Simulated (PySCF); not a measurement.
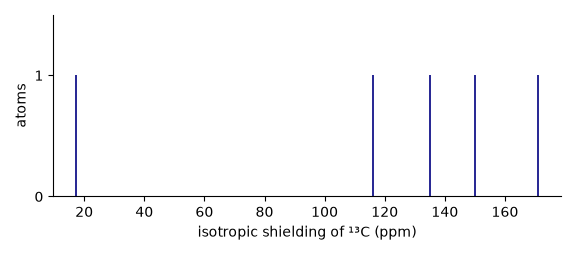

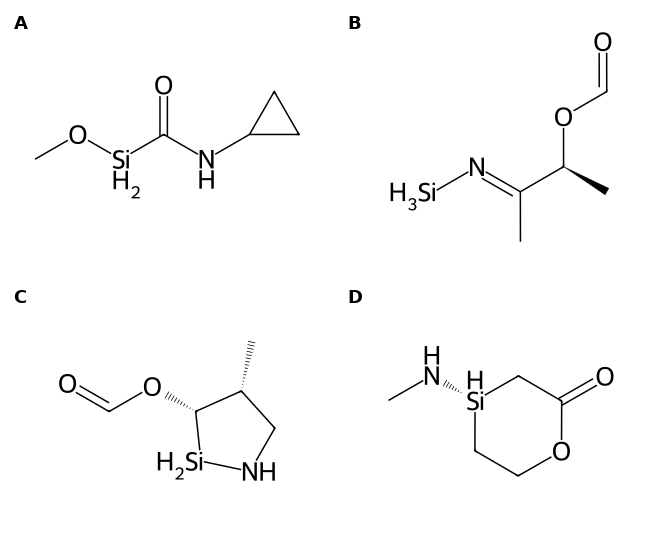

The sticks are computed shieldings of one of the molecules, for one fixed geometry (GFN2-xTB) with near-equal lines merged to their mean. Low shielding means a high chemical shift. Method: GIAO PBE0/pcSseg-1 NMR shielding, non-relativistic, gas phase (PySCF 2.14.0).

### Match the spectrum to a structure.

C, `C[C@@H]1CN[SiH2][C@@H]1OC=O`. Its 5 C atoms give lines at 17.4, 116.1, 135.1, 149.9, 170.9 ppm.

The geometry is semi-empirical. Around Si such bond lengths and angles can be off by a tenth of an ångström or more and by several degrees, and values that hang on the shape move with them.

Cost: 4 timed runs behind this (PBE0/pcSseg-1 NMR shielding; inputs of 20 atoms) took 36 to 45 s of wall time each, on one thread of Arm Neoverse V2. The hosts were shared with other jobs, which can slow a run.
